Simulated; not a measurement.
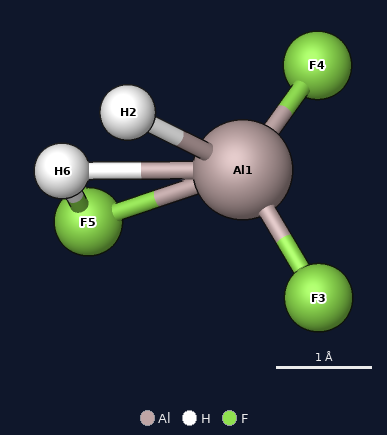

*The input geometry (ball-and-stick view, seen at a tilt; atoms are numbered from 1 in the order of the input). Sticks mark near contacts.*

Bond lengths as drawn: Al–F 1.66 to 1.92 Å, Al–H 1.67 to 1.90 Å and F–H 1.05 Å.

# Run report: AlH2F3, molecular dynamics (part 1 of 3)

The run: molecular dynamics of AlH2F3. Method and program: RKS PBE/6-31G*.

It belongs to a series of runs on one base structure; here: dynamics from the highest image of the converged band. Figures and captions count atoms from 1; the log counts them from 0 in places.

Input:
```yaml
crystal:
  periodic: [false, false, false]
  atoms:
    - { symbol: Al, position_ang: [0.009613, -0.135735, 0.036576] }
    - { symbol: H, position_ang: [0.017032, 0.132244, 1.688879] }
    - { symbol: F, position_ang: [1.434513, 0.149522, -0.764604] }
    - { symbol: F, position_ang: [-1.440244, 0.079706, -0.741298] }
    - { symbol: F, position_ang: [0.059317, -1.901673, 0.794473] }
    - { symbol: H, position_ang: [0.047567, -1.222564, 1.597974] }
basis:
  gaussian: { orbitals: "6-31G*" }
hamiltonian:
  xc: pbe
md:
  timestep: 0.5
  n_steps: 200
  ensemble: nve
  temperature: 300.0
  initial_velocities: maxwell_boltzmann
  seed: 4846
```

Hardware: 2 threads of Arm Neoverse V2, 24 GiB of memory available, shared host.

Launch command:
```bash
dft run input.yaml --threads 2 --pin off --max-ram 3072MiB --backend cpu --events-out ev --progress --plain --runs-dir out
```

The program's output:
```
Engine: dft, aarch64-unknown-linux-gnu
Functional definition: PBE
  parameter kappa = 0.804
  parameter beta = 0.06672455060314922
  exchange = pbe_x(kappa = kappa, mu = beta*pi^2/3)
  correlation = pbe_c(beta = beta)
680 factors; their error is unknown
mean field evaluation 1: about -14767.3723 eV, gradient 5.4e1 eV
mean field evaluation 2: about -14749.7329 eV, gradient 1.2e2 eV
mean field evaluation 4: about -14771.6711 eV, gradient 5.5e0 eV
mean field evaluation 8: about -14771.7203 eV, gradient 3.2e-2 eV
mean field evaluation 16: about -14771.6900 eV, gradient 5.1e-5 eV
mean field -14771.69001139 eV, -542.8495953076 hartree, gradient 5.1e-5 eV, S^2 0.000000; 0 other end points of the search recorded, 0 dependent functions left out
the calculation of the forces begins
reference -14771.69006071 eV, -542.8495971198 hartree; 21, 21 occupied and 47, 47 virtual orbitals, 680 factors
md step     0: t =     0.00 fs  T =   300.0 K  F+E_penalty+E_count = -14771.69001139 eV  E_kin = 0.155112 eV  conserved = -14771.53489939 eV  (24 SCF iters)
these checks for a lower state are left out or cut short: starts, cluster_reference, orbital_swaps, neighbouring_geometries, increment
680 factors; their error is unknown
mean field -14771.68842618 eV, -542.8495370519 hartree, gradient 1.1e-5 eV, S^2 0.000000; 0 other end points of the search recorded, 0 dependent functions left out
the calculation of the forces begins
reference -14771.68847545 eV, -542.8495388628 hartree; 21, 21 occupied and 47, 47 virtual orbitals, 680 factors
md step     1: t =     0.50 fs  T =   296.9 K  F+E_penalty+E_count = -14771.68842618 eV  E_kin = 0.153530 eV  conserved = -14771.53489571 eV  (27 SCF iters)
[... from here on the SCF iterations and repeated set-up lines of each step are left out, up to the last step ...]
md step     2: t =     1.00 fs  T =   289.4 K  F+E_penalty+E_count = -14771.68450901 eV  E_kin = 0.149628 eV  conserved = -14771.53488062 eV  (27 SCF iters)
md step     3: t =     1.50 fs  T =   277.8 K  F+E_penalty+E_count = -14771.67850396 eV  E_kin = 0.143649 eV  conserved = -14771.53485509 eV  (27 SCF iters)
md step     4: t =     2.00 fs  T =   263.0 K  F+E_penalty+E_count = -14771.67081311 eV  E_kin = 0.135991 eV  conserved = -14771.53482167 eV  (27 SCF iters)
md step     5: t =     2.50 fs  T =   245.9 K  F+E_penalty+E_count = -14771.66195048 eV  E_kin = 0.127164 eV  conserved = -14771.53478620 eV  (27 SCF iters)
md step     6: t =     3.00 fs  T =   227.7 K  F+E_penalty+E_count = -14771.65245958 eV  E_kin = 0.117705 eV  conserved = -14771.53475470 eV  (27 SCF iters)
md step     7: t =     3.50 fs  T =   209.1 K  F+E_penalty+E_count = -14771.64282140 eV  E_kin = 0.108089 eV  conserved = -14771.53473216 eV  (26 SCF iters)
md step     8: t =     4.00 fs  T =   190.8 K  F+E_penalty+E_count = -14771.63338135 eV  E_kin = 0.098661 eV  conserved = -14771.53472017 eV  (27 SCF iters)
md step     9: t =     4.50 fs  T =   173.3 K  F+E_penalty+E_count = -14771.62432711 eV  E_kin = 0.089611 eV  conserved = -14771.53471630 eV  (26 SCF iters)
md step    10: t =     5.00 fs  T =   156.7 K  F+E_penalty+E_count = -14771.61572729 eV  E_kin = 0.081012 eV  conserved = -14771.53471500 eV  (27 SCF iters)
md step    11: t =     5.50 fs  T =   141.0 K  F+E_penalty+E_count = -14771.60761535 eV  E_kin = 0.072905 eV  conserved = -14771.53471017 eV  (28 SCF iters)
md step    12: t =     6.00 fs  T =   126.5 K  F+E_penalty+E_count = -14771.60008153 eV  E_kin = 0.065384 eV  conserved = -14771.53469771 eV  (28 SCF iters)
md step    13: t =     6.50 fs  T =   113.4 K  F+E_penalty+E_count = -14771.59333444 eV  E_kin = 0.058657 eV  conserved = -14771.53467708 eV  (28 SCF iters)
md step    14: t =     7.00 fs  T =   102.6 K  F+E_penalty+E_count = -14771.58770818 eV  E_kin = 0.053057 eV  conserved = -14771.53465134 eV  (29 SCF iters)
md step    15: t =     7.50 fs  T =    94.7 K  F+E_penalty+E_count = -14771.58361356 eV  E_kin = 0.048988 eV  conserved = -14771.53462605 eV  (28 SCF iters)
md step    16: t =     8.00 fs  T =    90.6 K  F+E_penalty+E_count = -14771.58145012 eV  E_kin = 0.046842 eV  conserved = -14771.53460791 eV  (29 SCF iters)
md step    17: t =     8.50 fs  T =    90.7 K  F+E_penalty+E_count = -14771.58150413 eV  E_kin = 0.046902 eV  conserved = -14771.53460239 eV  (25 SCF iters)
md step    18: t =     9.00 fs  T =    95.3 K  F+E_penalty+E_count = -14771.58386181 eV  E_kin = 0.049249 eV  conserved = -14771.53461276 eV  (28 SCF iters)
md step    19: t =     9.50 fs  T =   103.9 K  F+E_penalty+E_count = -14771.58835931 eV  E_kin = 0.053720 eV  conserved = -14771.53463889 eV  (28 SCF iters)
md step    20: t =    10.00 fs  T =   115.9 K  F+E_penalty+E_count = -14771.59458735 eV  E_kin = 0.059911 eV  conserved = -14771.53467675 eV  (28 SCF iters)
md step    21: t =    10.50 fs  T =   130.0 K  F+E_penalty+E_count = -14771.60195777 eV  E_kin = 0.067239 eV  conserved = -14771.53471861 eV  (28 SCF iters)
md step    22: t =    11.00 fs  T =   145.2 K  F+E_penalty+E_count = -14771.60982657 eV  E_kin = 0.075072 eV  conserved = -14771.53475460 eV  (28 SCF iters)
md step    23: t =    11.50 fs  T =   160.3 K  F+E_penalty+E_count = -14771.61764794 eV  E_kin = 0.082872 eV  conserved = -14771.53477555 eV  (27 SCF iters)
md step    24: t =    12.00 fs  T =   174.7 K  F+E_penalty+E_count = -14771.62511254 eV  E_kin = 0.090335 eV  conserved = -14771.53477709 eV  (27 SCF iters)
md step    25: t =    12.50 fs  T =   188.5 K  F+E_penalty+E_count = -14771.63221016 eV  E_kin = 0.097448 eV  conserved = -14771.53476257 eV  (27 SCF iters)
md step    26: t =    13.00 fs  T =   202.0 K  F+E_penalty+E_count = -14771.63917136 eV  E_kin = 0.104428 eV  conserved = -14771.53474334 eV  (27 SCF iters)
md step    27: t =    13.50 fs  T =   215.8 K  F+E_penalty+E_count = -14771.64628985 eV  E_kin = 0.111556 eV  conserved = -14771.53473423 eV  (27 SCF iters)
md step    28: t =    14.00 fs  T =   230.1 K  F+E_penalty+E_count = -14771.65369564 eV  E_kin = 0.118949 eV  conserved = -14771.53474619 eV  (28 SCF iters)
md step    29: t =    14.50 fs  T =   244.5 K  F+E_penalty+E_count = -14771.66119158 eV  E_kin = 0.126412 eV  conserved = -14771.53477948 eV  (28 SCF iters)
md step    30: t =    15.00 fs  T =   258.1 K  F+E_penalty+E_count = -14771.66824737 eV  E_kin = 0.133423 eV  conserved = -14771.53482393 eV  (28 SCF iters)
md step    31: t =    15.50 fs  T =   269.4 K  F+E_penalty+E_count = -14771.67415783 eV  E_kin = 0.139294 eV  conserved = -14771.53486361 eV  (29 SCF iters)
md step    32: t =    16.00 fs  T =   277.4 K  F+E_penalty+E_count = -14771.67828695 eV  E_kin = 0.143402 eV  conserved = -14771.53488512 eV  (28 SCF iters)
md step    33: t =    16.50 fs  T =   281.2 K  F+E_penalty+E_count = -14771.68027859 eV  E_kin = 0.145396 eV  conserved = -14771.53488276 eV  (29 SCF iters)
md step    34: t =    17.00 fs  T =   281.0 K  F+E_penalty+E_count = -14771.68014917 eV  E_kin = 0.145290 eV  conserved = -14771.53485950 eV  (29 SCF iters)
md step    35: t =    17.50 fs  T =   277.4 K  F+E_penalty+E_count = -14771.67824513 eV  E_kin = 0.143421 eV  conserved = -14771.53482450 eV  (25 SCF iters)
md step    36: t =    18.00 fs  T =   271.4 K  F+E_penalty+E_count = -14771.67510337 eV  E_kin = 0.140315 eV  conserved = -14771.53478885 eV  (27 SCF iters)
md step    37: t =    18.50 fs  T =   264.0 K  F+E_penalty+E_count = -14771.67127760 eV  E_kin = 0.136516 eV  conserved = -14771.53476188 eV  (27 SCF iters)
md step    38: t =    19.00 fs  T =   256.1 K  F+E_penalty+E_count = -14771.66718712 eV  E_kin = 0.132438 eV  conserved = -14771.53474947 eV  (28 SCF iters)
md step    39: t =    19.50 fs  T =   248.1 K  F+E_penalty+E_count = -14771.66302288 eV  E_kin = 0.128270 eV  conserved = -14771.53475260 eV  (27 SCF iters)
md step    40: t =    20.00 fs  T =   239.8 K  F+E_penalty+E_count = -14771.65873028 eV  E_kin = 0.123962 eV  conserved = -14771.53476829 eV  (27 SCF iters)
md step    41: t =    20.50 fs  T =   230.7 K  F+E_penalty+E_count = -14771.65406520 eV  E_kin = 0.119277 eV  conserved = -14771.53478810 eV  (27 SCF iters)
md step    42: t =    21.00 fs  T =   220.3 K  F+E_penalty+E_count = -14771.64871897 eV  E_kin = 0.113917 eV  conserved = -14771.53480230 eV  (26 SCF iters)
md step    43: t =    21.50 fs  T =   208.3 K  F+E_penalty+E_count = -14771.64247573 eV  E_kin = 0.107674 eV  conserved = -14771.53480131 eV  (26 SCF iters)
md step    44: t =    22.00 fs  T =   194.5 K  F+E_penalty+E_count = -14771.63536271 eV  E_kin = 0.100583 eV  conserved = -14771.53477945 eV  (27 SCF iters)
md step    45: t =    22.50 fs  T =   179.9 K  F+E_penalty+E_count = -14771.62773448 eV  E_kin = 0.092996 eV  conserved = -14771.53473854 eV  (27 SCF iters)
md step    46: t =    23.00 fs  T =   165.5 K  F+E_penalty+E_count = -14771.62024015 eV  E_kin = 0.085551 eV  conserved = -14771.53468886 eV  (28 SCF iters)
md step    47: t =    23.50 fs  T =   152.8 K  F+E_penalty+E_count = -14771.61366057 eV  E_kin = 0.079014 eV  conserved = -14771.53464612 eV  (22 SCF iters)
md step    48: t =    24.00 fs  T =   143.2 K  F+E_penalty+E_count = -14771.60866429 eV  E_kin = 0.074040 eV  conserved = -14771.53462476 eV  (21 SCF iters)
md step    49: t =    24.50 fs  T =   137.2 K  F+E_penalty+E_count = -14771.60558587 eV  E_kin = 0.070955 eV  conserved = -14771.53463076 eV  (21 SCF iters)
md step    50: t =    25.00 fs  T =   134.8 K  F+E_penalty+E_count = -14771.60433452 eV  E_kin = 0.069676 eV  conserved = -14771.53465851 eV  (22 SCF iters)
md step    51: t =    25.50 fs  T =   135.0 K  F+E_penalty+E_count = -14771.60447988 eV  E_kin = 0.069786 eV  conserved = -14771.53469388 eV  (22 SCF iters)
md step    52: t =    26.00 fs  T =   136.8 K  F+E_penalty+E_count = -14771.60546871 eV  E_kin = 0.070747 eV  conserved = -14771.53472140 eV  (27 SCF iters)
md step    53: t =    26.50 fs  T =   139.5 K  F+E_penalty+E_count = -14771.60686469 eV  E_kin = 0.072134 eV  conserved = -14771.53473114 eV  (27 SCF iters)
md step    54: t =    27.00 fs  T =   142.7 K  F+E_penalty+E_count = -14771.60850607 eV  E_kin = 0.073784 eV  conserved = -14771.53472169 eV  (28 SCF iters)
md step    55: t =    27.50 fs  T =   146.7 K  F+E_penalty+E_count = -14771.61053180 eV  E_kin = 0.075833 eV  conserved = -14771.53469917 eV  (25 SCF iters)
md step    56: t =    28.00 fs  T =   152.0 K  F+E_penalty+E_count = -14771.61328833 eV  E_kin = 0.078614 eV  conserved = -14771.53467392 eV  (28 SCF iters)
md step    57: t =    28.50 fs  T =   159.6 K  F+E_penalty+E_count = -14771.61716859 eV  E_kin = 0.082512 eV  conserved = -14771.53465669 eV  (27 SCF iters)
md step    58: t =    29.00 fs  T =   169.8 K  F+E_penalty+E_count = -14771.62244215 eV  E_kin = 0.087787 eV  conserved = -14771.53465538 eV  (27 SCF iters)
md step    59: t =    29.50 fs  T =   182.7 K  F+E_penalty+E_count = -14771.62912654 eV  E_kin = 0.094453 eV  conserved = -14771.53467360 eV  (27 SCF iters)
md step    60: t =    30.00 fs  T =   197.7 K  F+E_penalty+E_count = -14771.63693094 eV  E_kin = 0.102222 eV  conserved = -14771.53470929 eV  (27 SCF iters)
md step    61: t =    30.50 fs  T =   213.8 K  F+E_penalty+E_count = -14771.64529111 eV  E_kin = 0.110537 eV  conserved = -14771.53475460 eV  (27 SCF iters)
md step    62: t =    31.00 fs  T =   229.6 K  F+E_penalty+E_count = -14771.65349575 eV  E_kin = 0.118699 eV  conserved = -14771.53479720 eV  (27 SCF iters)
md step    63: t =    31.50 fs  T =   243.8 K  F+E_penalty+E_count = -14771.66088148 eV  E_kin = 0.126058 eV  conserved = -14771.53482363 eV  (27 SCF iters)
md step    64: t =    32.00 fs  T =   255.7 K  F+E_penalty+E_count = -14771.66704121 eV  E_kin = 0.132217 eV  conserved = -14771.53482463 eV  (27 SCF iters)
md step    65: t =    32.50 fs  T =   265.3 K  F+E_penalty+E_count = -14771.67196199 eV  E_kin = 0.137161 eV  conserved = -14771.53480095 eV  (28 SCF iters)
md step    66: t =    33.00 fs  T =   273.2 K  F+E_penalty+E_count = -14771.67600736 eV  E_kin = 0.141242 eV  conserved = -14771.53476555 eV  (27 SCF iters)
md step    67: t =    33.50 fs  T =   280.4 K  F+E_penalty+E_count = -14771.67971379 eV  E_kin = 0.144974 eV  conserved = -14771.53473935 eV  (27 SCF iters)
md step    68: t =    34.00 fs  T =   287.7 K  F+E_penalty+E_count = -14771.68347233 eV  E_kin = 0.148732 eV  conserved = -14771.53474038 eV  (27 SCF iters)
md step    69: t =    34.50 fs  T =   294.9 K  F+E_penalty+E_count = -14771.68725824 eV  E_kin = 0.152486 eV  conserved = -14771.53477247 eV  (27 SCF iters)
md step    70: t =    35.00 fs  T =   301.2 K  F+E_penalty+E_count = -14771.69057310 eV  E_kin = 0.155750 eV  conserved = -14771.53482336 eV  (27 SCF iters)
md step    71: t =    35.50 fs  T =   305.1 K  F+E_penalty+E_count = -14771.69264082 eV  E_kin = 0.157771 eV  conserved = -14771.53486993 eV  (28 SCF iters)
md step    72: t =    36.00 fs  T =   305.3 K  F+E_penalty+E_count = -14771.69275588 eV  E_kin = 0.157864 eV  conserved = -14771.53489201 eV  (28 SCF iters)
md step    73: t =    36.50 fs  T =   301.2 K  F+E_penalty+E_count = -14771.69059239 eV  E_kin = 0.155711 eV  conserved = -14771.53488144 eV  (28 SCF iters)
md step    74: t =    37.00 fs  T =   293.0 K  F+E_penalty+E_count = -14771.68633179 eV  E_kin = 0.151488 eV  conserved = -14771.53484388 eV  (24 SCF iters)
md step    75: t =    37.50 fs  T =   282.0 K  F+E_penalty+E_count = -14771.68057733 eV  E_kin = 0.145783 eV  conserved = -14771.53479426 eV  (28 SCF iters)
md step    76: t =    38.00 fs  T =   269.6 K  F+E_penalty+E_count = -14771.67412101 eV  E_kin = 0.139371 eV  conserved = -14771.53474992 eV  (29 SCF iters)
md step    77: t =    38.50 fs  T =   257.1 K  F+E_penalty+E_count = -14771.66766944 eV  E_kin = 0.132945 eV  conserved = -14771.53472491 eV  (28 SCF iters)
md step    78: t =    39.00 fs  T =   245.4 K  F+E_penalty+E_count = -14771.66162302 eV  E_kin = 0.126898 eV  conserved = -14771.53472534 eV  (29 SCF iters)
md step    79: t =    39.50 fs  T =   234.5 K  F+E_penalty+E_count = -14771.65597556 eV  E_kin = 0.121227 eV  conserved = -14771.53474855 eV  (29 SCF iters)
md step    80: t =    40.00 fs  T =   223.5 K  F+E_penalty+E_count = -14771.65036111 eV  E_kin = 0.115578 eV  conserved = -14771.53478310 eV  (29 SCF iters)
md step    81: t =    40.50 fs  T =   211.7 K  F+E_penalty+E_count = -14771.64424239 eV  E_kin = 0.109432 eV  conserved = -14771.53481044 eV  (28 SCF iters)
md step    82: t =    41.00 fs  T =   198.0 K  F+E_penalty+E_count = -14771.63719654 eV  E_kin = 0.102384 eV  conserved = -14771.53481287 eV  (28 SCF iters)
md step    83: t =    41.50 fs  T =   182.6 K  F+E_penalty+E_count = -14771.62919315 eV  E_kin = 0.094412 eV  conserved = -14771.53478087 eV  (28 SCF iters)
md step    84: t =    42.00 fs  T =   166.4 K  F+E_penalty+E_count = -14771.62073560 eV  E_kin = 0.086015 eV  conserved = -14771.53472098 eV  (27 SCF iters)
md step    85: t =    42.50 fs  T =   151.0 K  F+E_penalty+E_count = -14771.61275278 eV  E_kin = 0.078096 eV  conserved = -14771.53465628 eV  (28 SCF iters)
md step    86: t =    43.00 fs  T =   138.5 K  F+E_penalty+E_count = -14771.60624121 eV  E_kin = 0.071625 eV  conserved = -14771.53461607 eV  (29 SCF iters)
md step    87: t =    43.50 fs  T =   130.0 K  F+E_penalty+E_count = -14771.60181891 eV  E_kin = 0.067200 eV  conserved = -14771.53461878 eV  (29 SCF iters)
md step    88: t =    44.00 fs  T =   125.3 K  F+E_penalty+E_count = -14771.59944638 eV  E_kin = 0.064786 eV  conserved = -14771.53466025 eV  (27 SCF iters)
md step    89: t =    44.50 fs  T =   123.3 K  F+E_penalty+E_count = -14771.59849119 eV  E_kin = 0.063775 eV  conserved = -14771.53471594 eV  (28 SCF iters)
md step    90: t =    45.00 fs  T =   122.5 K  F+E_penalty+E_count = -14771.59809827 eV  E_kin = 0.063342 eV  conserved = -14771.53475648 eV  (28 SCF iters)
md step    91: t =    45.50 fs  T =   121.6 K  F+E_penalty+E_count = -14771.59763821 eV  E_kin = 0.062874 eV  conserved = -14771.53476388 eV  (25 SCF iters)
md step    92: t =    46.00 fs  T =   120.4 K  F+E_penalty+E_count = -14771.59698893 eV  E_kin = 0.062250 eV  conserved = -14771.53473846 eV  (28 SCF iters)
md step    93: t =    46.50 fs  T =   119.6 K  F+E_penalty+E_count = -14771.59653778 eV  E_kin = 0.061843 eV  conserved = -14771.53469502 eV  (28 SCF iters)
md step    94: t =    47.00 fs  T =   120.5 K  F+E_penalty+E_count = -14771.59695314 eV  E_kin = 0.062298 eV  conserved = -14771.53465517 eV  (28 SCF iters)
md step    95: t =    47.50 fs  T =   124.2 K  F+E_penalty+E_count = -14771.59885536 eV  E_kin = 0.064219 eV  conserved = -14771.53463670 eV  (21 SCF iters)
md step    96: t =    48.00 fs  T =   131.3 K  F+E_penalty+E_count = -14771.60253172 eV  E_kin = 0.067883 eV  conserved = -14771.53464901 eV  (21 SCF iters)
md step    97: t =    48.50 fs  T =   141.4 K  F+E_penalty+E_count = -14771.60778665 eV  E_kin = 0.073096 eV  conserved = -14771.53469020 eV  (28 SCF iters)
md step    98: t =    49.00 fs  T =   153.2 K  F+E_penalty+E_count = -14771.61397368 eV  E_kin = 0.079226 eV  conserved = -14771.53474722 eV  (29 SCF iters)
md step    99: t =    49.50 fs  T =   165.2 K  F+E_penalty+E_count = -14771.62020402 eV  E_kin = 0.085405 eV  conserved = -14771.53479938 eV  (29 SCF iters)
md step   100: t =    50.00 fs  T =   175.7 K  F+E_penalty+E_count = -14771.62567328 eV  E_kin = 0.090848 eV  conserved = -14771.53482532 eV  (29 SCF iters)
md step   101: t =    50.50 fs  T =   184.1 K  F+E_penalty+E_count = -14771.62999036 eV  E_kin = 0.095177 eV  conserved = -14771.53481348 eV  (29 SCF iters)
md step   102: t =    51.00 fs  T =   190.7 K  F+E_penalty+E_count = -14771.63335102 eV  E_kin = 0.098581 eV  conserved = -14771.53477012 eV  (29 SCF iters)
md step   103: t =    51.50 fs  T =   196.7 K  F+E_penalty+E_count = -14771.63643061 eV  E_kin = 0.101710 eV  conserved = -14771.53472016 eV  (28 SCF iters)
md step   104: t =    52.00 fs  T =   203.7 K  F+E_penalty+E_count = -14771.63999629 eV  E_kin = 0.105301 eV  conserved = -14771.53469519 eV  (29 SCF iters)
md step   105: t =    52.50 fs  T =   212.2 K  F+E_penalty+E_count = -14771.64442554 eV  E_kin = 0.109711 eV  conserved = -14771.53471421 eV  (21 SCF iters)
md step   106: t =    53.00 fs  T =   221.7 K  F+E_penalty+E_count = -14771.64941906 eV  E_kin = 0.114648 eV  conserved = -14771.53477083 eV  (27 SCF iters)
md step   107: t =    53.50 fs  T =   230.7 K  F+E_penalty+E_count = -14771.65409756 eV  E_kin = 0.119260 eV  conserved = -14771.53483736 eV  (28 SCF iters)
```

The PBE/6-31G* dynamics run behind this (6 atoms in its input) took 2.9 min on 2 threads of Arm Neoverse V2. The machine was shared, so the time is rough. The program was a development build.
